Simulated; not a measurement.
**Frequency calculation, with input and output: C5H10O**

C5H10O (tetrahydropyran), computed with MP2/6-31G*, RHF.

The geometry was optimised with MP2/6-31G*.

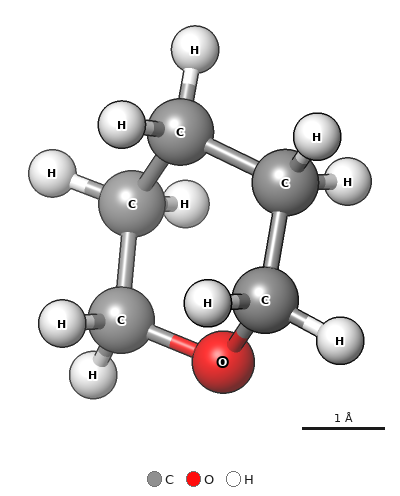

Fig. 1: The structure (ball-and-stick view, seen at a tilt). Bond lengths as drawn: C–C 1.52 to 1.53 Å, C–H 1.09 to 1.10 Å and C–O 1.43 Å.

## Input file
```yaml
crystal:
  periodic: [false, false, false]
  atoms:
    - {symbol: C, position_ang: [-0.136056, 0.978187, 0.761829]}
    - {symbol: C, position_ang: [-1.313407, 0.405333, -0.027911]}
    - {symbol: C, position_ang: [-1.044534, -1.052242, -0.377966]}
    - {symbol: O, position_ang: [0.168646, -1.193336, -1.115416]}
    - {symbol: C, position_ang: [1.285969, -0.754108, -0.344564]}
    - {symbol: C, position_ang: [1.169359, 0.722945, 0.007674]}
    - {symbol: H, position_ang: [-0.087465, 0.488311, 1.743970]}
    - {symbol: H, position_ang: [-0.275697, 2.048904, 0.947920]}
    - {symbol: H, position_ang: [-2.247901, 0.487051, 0.540901]}
    - {symbol: H, position_ang: [-1.443819, 0.967615, -0.959924]}
    - {symbol: H, position_ang: [-0.993449, -1.658665, 0.542367]}
    - {symbol: H, position_ang: [-1.829902, -1.466364, -1.016168]}
    - {symbol: H, position_ang: [1.363224, -1.357183, 0.576145]}
    - {symbol: H, position_ang: [2.167957, -0.954931, -0.958868]}
    - {symbol: H, position_ang: [2.036781, 1.035177, 0.602313]}
    - {symbol: H, position_ang: [1.180284, 1.303308, -0.922313]}
basis:
  gaussian: {orbitals: "6-31G*"}
correlation: {method: mp2}
phonons: {temperatures: {t_min: 298.15, t_max: 298.15, t_step: 1}}
```

Command:
```bash
dft run run.yaml --threads 4 --pin off --max-ram 12180MiB --events-out events.jsonl --progress --plain --runs-dir runs
```

## Log
```
Functional definition: HF
  name "HF"
  exchange = exact_x
  correlation = 0
these checks for a lower state are left out or cut short: cluster_reference
1311 factors; integrals over basis functions are off by at most 3.6e-4 eV
mean field evaluation 1: about -7344.3522 eV, gradient 3.4e1 eV
mean field evaluation 2: about -7344.4661 eV, gradient 3.4e1 eV
mean field evaluation 4: about -7347.4538 eV, gradient 5.0e0 eV
mean field evaluation 8: about -7347.5088 eV, gradient 1.2e-4 eV
mean field -7347.50879982 eV, -270.0159680732 hartree, gradient 4.5e-6 eV, S^2 0.000000; 0 other end points of the search recorded, 0 dependent functions left out
6 core orbitals not correlated: weight in the atoms' cores, before any rotation towards them, 1.000 or more for the frozen orbitals, at most 0.000 for the correlated occupied ones
reference -7347.50879982 eV, -270.0159680732 hartree; 18, 18 occupied and 86, 86 virtual orbitals, 1311 factors
second order -22.53704343 eV of doubles, -0.00000000 eV of singles
the calculation of the forces begins
these checks for a lower state are left out or cut short: starts, cluster_reference, orbital_swaps, neighbouring_geometries, increment
1311 factors; integrals over basis functions are off by at most 3.7e-4 eV
mean field evaluation 16: about -7347.5079 eV, gradient 1.4e-1 eV
mean field -7347.50793890 eV, -270.0159364347 hartree, gradient 2.8e-6 eV, S^2 0.000000; 0 other end points of the search recorded, 0 dependent functions left out
[... from here on the field's lines of each further geometry are left out, up to the last ...]
6 core orbitals not correlated: weight in the atoms' cores, before any rotation towards them, 1.000 or more for the frozen orbitals, at most 0.000 for the correlated occupied ones
reference -7347.50945153 eV, -270.0159920229 hartree; 18, 18 occupied and 86, 86 virtual orbitals, 1311 factors
second order -22.53634186 eV of doubles, -0.00000000 eV of singles
the calculation of the forces begins
these checks for a lower state are left out or cut short: starts, cluster_reference, orbital_swaps, neighbouring_geometries, increment
1311 factors; integrals over basis functions are off by at most 3.6e-4 eV
mean field -7347.50804513 eV, -270.0159403388 hartree, gradient 2.1e-6 eV, S^2 0.000000; 0 other end points of the search recorded, 0 dependent functions left out
6 core orbitals not correlated: weight in the atoms' cores, before any rotation towards them, 1.000 or more for the frozen orbitals, at most 0.000 for the correlated occupied ones
reference -7347.50804513 eV, -270.0159403388 hartree; 18, 18 occupied and 86, 86 virtual orbitals, 1311 factors
second order -22.53774918 eV of doubles, -0.00000000 eV of singles
the calculation of the forces begins
Total energy: -7370.04584325 eV, -270.8441891429 hartree
Atom 0 at    -0.136056     0.978187     0.761829 Å, force    -0.000004     0.000027     0.000075 eV/Å
Atom 1 at    -1.313407     0.405333    -0.027911 Å, force     0.000334    -0.000047    -0.000137 eV/Å
Atom 2 at    -1.044534    -1.052242    -0.377966 Å, force    -0.000213    -0.000047     0.000366 eV/Å
Atom 3 at     0.168646    -1.193336    -1.115416 Å, force     0.000013    -0.000089    -0.000092 eV/Å
Atom 4 at     1.285969    -0.754108    -0.344564 Å, force     0.000207     0.000007     0.000372 eV/Å
Atom 5 at     1.169359     0.722945     0.007674 Å, force    -0.000308    -0.000129    -0.000146 eV/Å
Atom 6 at    -0.087465     0.488311     1.743970 Å, force    -0.000010     0.000066     0.000089 eV/Å
Atom 7 at    -0.275697     2.048904     0.947920 Å, force    -0.000010     0.000070     0.000074 eV/Å
Atom 8 at    -2.247901     0.487051     0.540901 Å, force    -0.000008    -0.000158    -0.000041 eV/Å
Atom 9 at    -1.443819     0.967615    -0.959924 Å, force    -0.000046     0.000210    -0.000100 eV/Å
Atom 10 at    -0.993449    -1.658665     0.542367 Å, force     0.000042    -0.000018     0.000009 eV/Å
Atom 11 at    -1.829902    -1.466364    -1.016168 Å, force     0.000032     0.000040    -0.000167 eV/Å
Atom 12 at     1.363224    -1.357183     0.576145 Å, force    -0.000036    -0.000027     0.000008 eV/Å
Atom 13 at     2.167957    -0.954931    -0.958868 Å, force    -0.000037     0.000032    -0.000168 eV/Å
Atom 14 at     2.036781     1.035177     0.602313 Å, force     0.000049    -0.000151    -0.000040 eV/Å
Atom 15 at     1.180284     1.303308    -0.922313 Å, force    -0.000006     0.000215    -0.000099 eV/Å
Dipole moment:    -0.025070     0.166091     0.266700 e Å
Vibrations: 251.34 261.04 419.75 441.22 465.76 576.69 845.53 854.07 891.25 914.76 920.16 1013.93 1052.29 1080.96 1098.78 1164.25 1217.88 1222.29 1262.25 1321.96 1335.27 1356.43 1389.53 1424.94 1425.64 1431.06 1460.40 1534.53 1545.01 1553.65 1554.95 1570.63 3034.34 3038.01 3087.47 3099.48 3099.49 3145.08 3154.41 3159.55 3166.91 3168.87 cm⁻¹, zero-point energy 4.092213 eV
Checks for a lower state left out: cluster_reference
```

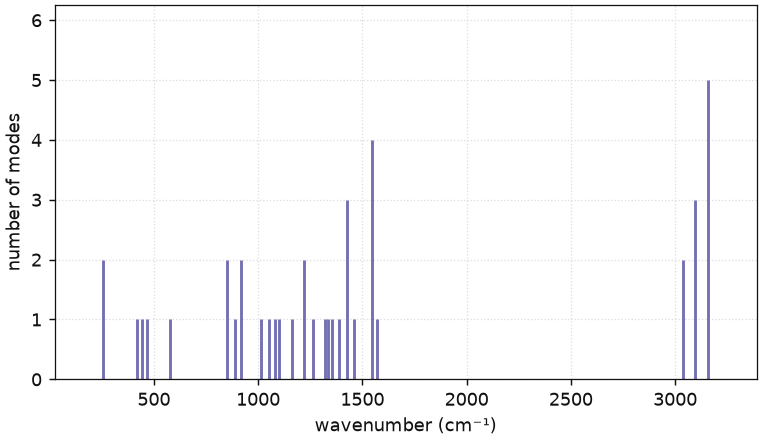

Fig. 2: Harmonic vibrational wavenumbers from the force constants; neighbouring modes closer than 13 cm⁻¹ are counted in one stick. 42 modes from 251 to 3169 cm⁻¹, none imaginary.

## Results in brief

```csv
quantity,value
outcome,converged
total energy,−270.844189 hartree
SCF energy,−270.015968 hartree
MP2 energy,−270.844189 hartree
correlation energy,−0.828221 hartree
basis functions,110
largest force,0.000 eV/Å
SCF solution under orbital rotations,stable
zero-point energy,0.150386 hartree
"wavenumbers, lowest and highest",251 and 3169 cm⁻¹
hardware,"4 threads of Intel Xeon (Sapphire Rapids), 64 GiB of memory available, shared host"
wall time,84 s (CPU time 5 min)
peak memory,0.33 GiB
```
